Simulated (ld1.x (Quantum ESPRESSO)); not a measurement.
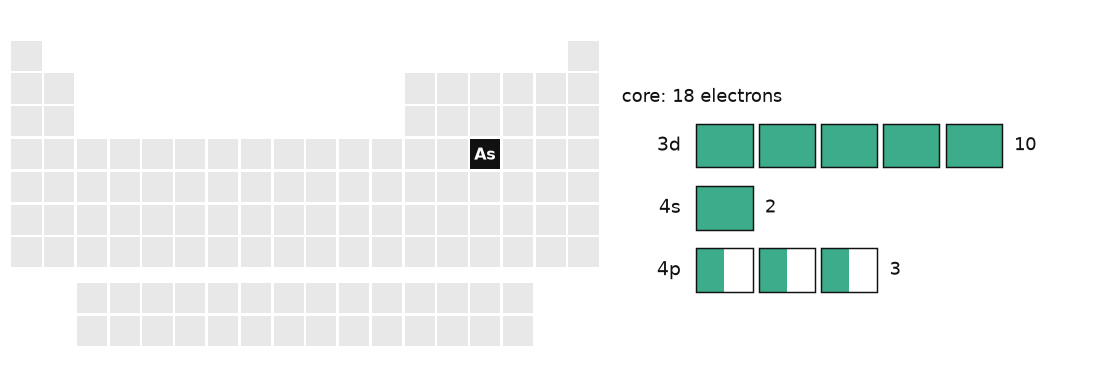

Left, the place of arsenic in the periodic table; right, the valence shells of the reference configuration: a box for each of the 2l + 1 orbitals, shaded by the share of the shell that is filled, with the electron count at the right.

**Pseudopotential generation: As (part 1 of 2)**

System: arsenic (As, Z = 33), core [Ar], reference valence 3d10 4s2 4p3, valence charge 15.
Method: RRKJ potential, PBEsol, scalar-relativistic, made with ld1.x (Quantum ESPRESSO) 7.5.

### Input file
```
 &input
   title='As', zed=33., rel=1, dft='PBESOL', iswitch=3,
   config='[Ar] 3d10 4s2 4p3',
   nld=3, rlderiv=1.75, eminld=-5.0, emaxld=5.0, deld=0.02
 /
 &inputp
   pseudotype=2, tm=.false., rho0=0.005, lloc=2,
   nlcc=.true., new_core_ps=.true., rcore=1.20,
   file_pseudopw='As.UPF', file_wfcaegen='ae.wfc', file_wfcncgen='nc.wfc', file_beta='beta', file_chi='chi'
 /
3
4S  1  0   2.00   0.00  1.60  1.60  0.0
4P  2  1   3.00   0.00  1.40  1.40  0.0
3D  3  2  10.00   0.00  1.15  1.15  0.0
 &test
   configts(1)='3d10 4s2 4p3'
 /
```

### Input of the test run
```
 &input
   title='As', zed=33., rel=1, dft='PBESOL', iswitch=2,
   config='[Ar] 3d10 4s2 4p3'
 /
 &test
   file_pseudo='As.UPF', nconf=8,
   configts(1)='3d10 4s2 4p3',
   configts(2)='3d10 4s2 4p2',
   configts(3)='3d10 4s2 4p1',
   configts(4)='3d10 4s2 4p0',
   configts(5)='3d10 4s1 4p0',
   configts(6)='3d10 4s1 4p4',
   configts(7)='3d9 4s2 4p3',
   configts(8)='3d10 4s0 4p5'
 /
```

Hardware: 1 CPU thread, shared host.

Run as:
```bash
ld1.x < As.in > As.out
```

### The program's output
```
     Program LD1 v.7.5
     --------------------------- All-electron run ----------------------------

     As
     scalar relativistic calculation

     atomic number is 33.00
     dft =PBESOL   lsd =0 sic =0 latt =0  beta=0.20 tr2=1.0E-14
     Exchange-correlation= PBESOL
                           (   1   4  10   8   0   0   0)
     mesh =1209 r(mesh) =  99.83237 a.u. xmin = -7.00 dx = 0.01250
     1 Ry =  13.60569312 eV, c = 137.03599908

     n l     nl                  e(Ry)          e(Ha)          e(eV)
     1 0     1S 1( 2.00)      -860.6729      -430.3364    -11710.0509
     2 0     2S 1( 2.00)      -109.1867       -54.5933     -1485.5603
     2 1     2P 1( 6.00)       -95.7684       -47.8842     -1302.9950
     3 0     3S 1( 2.00)       -13.9578        -6.9789      -189.9058
     3 1     3P 1( 6.00)        -9.8096        -4.9048      -133.4666
     3 2     3D 1(10.00)        -2.9872        -1.4936       -40.6427
     4 0     4S 1( 2.00)        -1.0659        -0.5330       -14.5029
     4 1     4P 1( 3.00)        -0.3819        -0.1910        -5.1963

     final scf error:  1.5E-15 reached in  40 iterations

     Etot =   -4518.415180 Ry,   -2259.207590 Ha,  -61476.170341 eV

     Ekin =    4604.970496 Ry,    2302.485248 Ha,   62653.815405 eV
     Encl =  -10894.717877 Ry,   -5447.358938 Ha, -148230.188093 eV
     Eh   =    1935.294932 Ry,     967.647466 Ha,   26331.028953 eV
     Exc  =    -163.962731 Ry,     -81.981366 Ha,   -2230.826606 eV

     normalization and overlap integrals

     s(1S/1S) =  1.000000  <r> =   0.0455  <r2> =    0.0028  r(max) =   0.0299
     s(2S/2S) =  1.000000  <r> =   0.2029  <r2> =    0.0485  r(max) =   0.1701
     s(2P/2P) =  1.000000  <r> =   0.1773  <r2> =    0.0385  r(max) =   0.1358
     s(3S/3S) =  1.000000  <r> =   0.5988  <r2> =    0.4133  r(max) =   0.5239
     s(3P/3P) =  1.000000  <r> =   0.6175  <r2> =    0.4483  r(max) =   0.5239
     s(3D/3D) =  1.000000  <r> =   0.6785  <r2> =    0.5828  r(max) =   0.4740
     s(4S/4S) =  1.000000  <r> =   1.9385  <r2> =    4.3334  r(max) =   1.6136
     s(4P/4P) =  1.000000  <r> =   2.5462  <r2> =    7.6984  r(max) =   1.9709

     ------------------------ End of All-electron run ------------------------

     --------------------- Generating NC pseudopotential ---------------------

      Generating local pot.: lloc=2, matching radius rcloc =   1.1500

      Computing core charge for nlcc:

       r > 1.21 : true rho core
      Core charge pseudized with two Bessel functions
      Integrated core pseudo-charge :   4.65

      Wfc   4S  rcut= 1.614  Estimated cut-off energy=       17.05 Ry
      Using 4 Bessel functions for this wfc, rho(0) = 0.005
      This function has    0 nodes for 0 < r <    1.614

      Wfc   4P  rcut= 1.389  Estimated cut-off energy=       87.30 Ry
      This function has    0 nodes for 0 < r <    1.389

     ------------------- End of pseudopotential generation -------------------

     --------------------------- All-electron run ----------------------------

     As
     scalar relativistic calculation

     atomic number is 33.00
     dft =PBESOL   lsd =0 sic =0 latt =0  beta=0.20 tr2=1.0E-14
     Exchange-correlation= PBESOL
                           (   1   4  10   8   0   0   0)
     mesh =1209 r(mesh) =  99.83237 a.u. xmin = -7.00 dx = 0.01250
     1 Ry =  13.60569312 eV, c = 137.03599908

     n l     nl                  e(Ry)          e(Ha)          e(eV)
     1 0     1S 1( 2.00)      -860.6729      -430.3364    -11710.0509
     2 0     2S 1( 2.00)      -109.1867       -54.5933     -1485.5603
     2 1     2P 1( 6.00)       -95.7684       -47.8842     -1302.9950
     3 0     3S 1( 2.00)       -13.9578        -6.9789      -189.9058
     3 1     3P 1( 6.00)        -9.8096        -4.9048      -133.4666
     3 2     3D 1(10.00)        -2.9872        -1.4936       -40.6427
     4 0     4S 1( 2.00)        -1.0659        -0.5330       -14.5029
     4 1     4P 1( 3.00)        -0.3819        -0.1910        -5.1963

     final scf error:  1.5E-15 reached in  40 iterations

     Etot =   -4518.415180 Ry,   -2259.207590 Ha,  -61476.170341 eV

     Ekin =    4604.970496 Ry,    2302.485248 Ha,   62653.815405 eV
     Encl =  -10894.717877 Ry,   -5447.358938 Ha, -148230.188093 eV
     Eh   =    1935.294932 Ry,     967.647466 Ha,   26331.028953 eV
     Exc  =    -163.962731 Ry,     -81.981366 Ha,   -2230.826606 eV

     normalization and overlap integrals

     s(1S/1S) =  1.000000  <r> =   0.0455  <r2> =    0.0028  r(max) =   0.0299
     s(2S/2S) =  1.000000  <r> =   0.2029  <r2> =    0.0485  r(max) =   0.1701
     s(2P/2P) =  1.000000  <r> =   0.1773  <r2> =    0.0385  r(max) =   0.1358
     s(3S/3S) =  1.000000  <r> =   0.5988  <r2> =    0.4133  r(max) =   0.5239
     s(3P/3P) =  1.000000  <r> =   0.6175  <r2> =    0.4483  r(max) =   0.5239
     s(3D/3D) =  1.000000  <r> =   0.6785  <r2> =    0.5828  r(max) =   0.4740
     s(4S/4S) =  1.000000  <r> =   1.9385  <r2> =    4.3334  r(max) =   1.6136
     s(4P/4P) =  1.000000  <r> =   2.5462  <r2> =    7.6984  r(max) =   1.9709

     ------------------------ End of All-electron run ------------------------

     Computing logarithmic derivative in   1.75026
     Computing logarithmic derivative in   1.75026
     Computing the partial wave expansion
     R is outside the sphere for l=    0 j= 0.00
     R is outside the sphere for l=    1 j= 0.00
       no projector for channel:   2

     ---------------------- Testing the pseudopotential ----------------------

     As
     scalar relativistic calculation

     atomic number is 33.00   valence charge is 15.00
     dft =PBESOL   lsd =0 sic =0 latt =0  beta=0.20 tr2=1.0E-14
     mesh =1209 r(mesh) =  99.83237 xmin = -7.00 dx = 0.01250

     n l     nl             e AE (Ry)        e PS (Ry)    De AE-PS (Ry)
     3 2     3D   1(10.00)       -2.98719       -2.98720        0.00002
     1 0     4S   1( 2.00)       -1.06594       -1.06595        0.00001
     2 1     4P   1( 3.00)       -0.38192       -0.38192       -0.00000

     eps = 3.0E-15  iter = 25

     Etot =   -4518.415180 Ry,   -2259.207590 Ha,  -61476.170341 eV
     Etotps =  -225.476673 Ry,    -112.738337 Ha,   -3067.766426 eV

     Ekin =     260.850474 Ry,     130.425237 Ha,    3549.051499 eV
     Encl =    -641.191053 Ry,    -320.595527 Ha,   -8723.848703 eV
     Ehrt =     189.663610 Ry,      94.831805 Ha,    2580.504874 eV
     Ecxc =     -38.351261 Ry,     -19.175630 Ha,    -521.795483 eV
     (Ecc =      -7.875061 Ry,      -3.937531 Ha,    -107.145665 eV)
     Epseu=       3.551557 Ry,       1.775778 Ha,      48.321388 eV

     ---------------------- End of pseudopotential test ----------------------
```

### Output of the test run (extracts)
```
     ---------------------- Testing the pseudopotential ----------------------

     As
     scalar relativistic calculation

     atomic number is 33.00   valence charge is 15.00
     dft =PBESOL   lsd =0 sic =0 latt =0  beta=0.20 tr2=1.0E-14
     mesh =1209 r(mesh) =  99.83237 xmin = -7.00 dx = 0.01250

     n l     nl             e AE (Ry)        e PS (Ry)    De AE-PS (Ry)
     3 2     3D   1(10.00)       -2.98719       -2.98720        0.00002
     1 0     4S   1( 2.00)       -1.06594       -1.06595        0.00001
     2 1     4P   1( 3.00)       -0.38192       -0.38192       -0.00000

     eps = 2.4E-15  iter = 25

     Etot =   -4518.415180 Ry,   -2259.207590 Ha,  -61476.170341 eV
     Etotps =  -225.476673 Ry,    -112.738337 Ha,   -3067.766424 eV

     Ekin =     260.850474 Ry,     130.425237 Ha,    3549.051498 eV
     Encl =    -641.191053 Ry,    -320.595526 Ha,   -8723.848699 eV
     Ehrt =     189.663610 Ry,      94.831805 Ha,    2580.504873 eV
     Ecxc =     -38.351261 Ry,     -19.175630 Ha,    -521.795483 eV
     (Ecc =      -7.875061 Ry,      -3.937531 Ha,    -107.145665 eV)
     Epseu=       3.551557 Ry,       1.775778 Ha,      48.321388 eV

     ---------------------- End of pseudopotential test ----------------------

     ---------------------- Testing the pseudopotential ----------------------

     As
     scalar relativistic calculation

     atomic number is 33.00   valence charge is 15.00
     dft =PBESOL   lsd =0 sic =0 latt =0  beta=0.20 tr2=1.0E-14
     mesh =1209 r(mesh) =  99.83237 xmin = -7.00 dx = 0.01250

     n l     nl             e AE (Ry)        e PS (Ry)    De AE-PS (Ry)
     3 2     3D   1(10.00)       -3.70484       -3.70234       -0.00250
     1 0     4S   1( 2.00)       -1.71853       -1.71831       -0.00022
     2 1     4P   1( 2.00)       -0.98166       -0.98149       -0.00017

     eps = 2.7E-15  iter = 21

     Etot =   -4517.742078 Ry,   -2258.871039 Ha,  -61467.012316 eV
     Etotps =  -224.803550 Ry,    -112.401775 Ha,   -3058.608115 eV
     dEtot_ae =       0.673102 Ry
     dEtot_ps =       0.673123 Ry,   Delta E=      -0.000021 Ry

     Ekin =     260.587141 Ry,     130.293570 Ha,    3545.468666 eV
     Encl =    -630.498086 Ry,    -315.249043 Ha,   -8578.363469 eV
     Ehrt =     179.556720 Ry,      89.778360 Ha,    2442.993625 eV
     Ecxc =     -37.842617 Ry,     -18.921308 Ha,    -514.875034 eV
     (Ecc =      -7.875061 Ry,      -3.937531 Ha,    -107.145665 eV)
     Epseu=       3.393293 Ry,       1.696646 Ha,      46.168097 eV

     ---------------------- End of pseudopotential test ----------------------

     ---------------------- Testing the pseudopotential ----------------------

     As
     scalar relativistic calculation

     atomic number is 33.00   valence charge is 15.00
     dft =PBESOL   lsd =0 sic =0 latt =0  beta=0.20 tr2=1.0E-14
     mesh =1209 r(mesh) =  99.83237 xmin = -7.00 dx = 0.01250

     n l     nl             e AE (Ry)        e PS (Ry)    De AE-PS (Ry)
     3 2     3D   1(10.00)       -4.55372       -4.54626       -0.00746  !
     1 0     4S   1( 2.00)       -2.46148       -2.46098       -0.00050
     2 1     4P   1( 1.00)       -1.66813       -1.66770       -0.00043

     eps = 7.9E-15  iter = 17

     Etot =   -4516.423421 Ry,   -2258.211711 Ha,  -61449.071082 eV
     Etotps =  -223.485000 Ry,    -111.742500 Ha,   -3040.668331 eV
     dEtot_ae =       1.991759 Ry
     dEtot_ps =       1.991673 Ry,   Delta E=       0.000086 Ry

     Ekin =     260.239771 Ry,     130.119885 Ha,    3540.742460 eV
     Encl =    -617.941252 Ry,    -308.970626 Ha,   -8407.519036 eV
     Ehrt =     168.422839 Ry,      84.211420 Ha,    2291.509465 eV
     Ecxc =     -37.253384 Ry,     -18.626692 Ha,    -506.858109 eV
     (Ecc =      -7.875061 Ry,      -3.937531 Ha,    -107.145665 eV)
     Epseu=       3.047025 Ry,       1.523513 Ha,      41.456889 eV

     ---------------------- End of pseudopotential test ----------------------

     ---------------------- Testing the pseudopotential ----------------------

     As
     scalar relativistic calculation

     atomic number is 33.00   valence charge is 15.00
     dft =PBESOL   lsd =0 sic =0 latt =0  beta=0.20 tr2=1.0E-14
     mesh =1209 r(mesh) =  99.83237 xmin = -7.00 dx = 0.01250

     n l     nl             e AE (Ry)        e PS (Ry)    De AE-PS (Ry)
     3 2     3D   1(10.00)       -5.50826       -5.49330       -0.01496  !
     1 0     4S   1( 2.00)       -3.26783       -3.26737       -0.00046
     2 1     4P   1( 0.00)       -2.41608       -2.41557       -0.00051

     eps = 7.2E-17  iter = 15

     Etot =   -4514.385827 Ry,   -2257.192914 Ha,  -61421.348207 eV
     Etotps =  -221.447621 Ry,    -110.723811 Ha,   -3012.948379 eV
     dEtot_ae =       4.029353 Ry
     dEtot_ps =       4.029052 Ry,   Delta E=       0.000301 Ry

     Ekin =     259.854202 Ry,     129.927101 Ha,    3535.496523 eV
     Encl =    -603.929909 Ry,    -301.964955 Ha,   -8216.885011 eV
     Ehrt =     156.772496 Ry,      78.386248 Ha,    2132.998468 eV
     Ecxc =     -36.626676 Ry,     -18.313338 Ha,    -498.331310 eV
     (Ecc =      -7.875061 Ry,      -3.937531 Ha,    -107.145665 eV)
     Epseu=       2.482266 Ry,       1.241133 Ha,      33.772952 eV

     ---------------------- End of pseudopotential test ----------------------

     ---------------------- Testing the pseudopotential ----------------------

     As
     scalar relativistic calculation

     atomic number is 33.00   valence charge is 15.00
     dft =PBESOL   lsd =0 sic =0 latt =0  beta=0.20 tr2=1.0E-14
     mesh =1209 r(mesh) =  99.83237 xmin = -7.00 dx = 0.01250

     n l     nl             e AE (Ry)        e PS (Ry)    De AE-PS (Ry)
     3 2     3D   1(10.00)       -6.65992       -6.63180       -0.02812  !
     1 0     4S   1( 1.00)       -4.18019       -4.18169        0.00151
     2 1     4P   1( 0.00)       -3.26429       -3.26535        0.00105

     eps = 7.8E-16  iter = 14

     Etot =   -4510.664663 Ry,   -2255.332331 Ha,  -61370.719182 eV
     Etotps =  -217.725774 Ry,    -108.862887 Ha,   -2962.310066 eV
     dEtot_ae =       7.750517 Ry
     dEtot_ps =       7.750899 Ry,   Delta E=      -0.000382 Ry

     Ekin =     260.389746 Ry,     130.194873 Ha,    3542.782981 eV
     Encl =    -587.470036 Ry,    -293.735018 Ha,   -7992.937033 eV
     Ehrt =     143.796762 Ry,      71.898381 Ha,    1956.454616 eV
     Ecxc =     -35.887456 Ry,     -17.943728 Ha,    -488.273714 eV
     (Ecc =      -7.875061 Ry,      -3.937531 Ha,    -107.145665 eV)
     Epseu=       1.445210 Ry,       0.722605 Ha,      19.663085 eV
```

(Continued in part 2.) Outcome of the run: generated, with a ghost state.

The calculation behind this needed 1.7 s of wall time on one thread (processor not recorded).
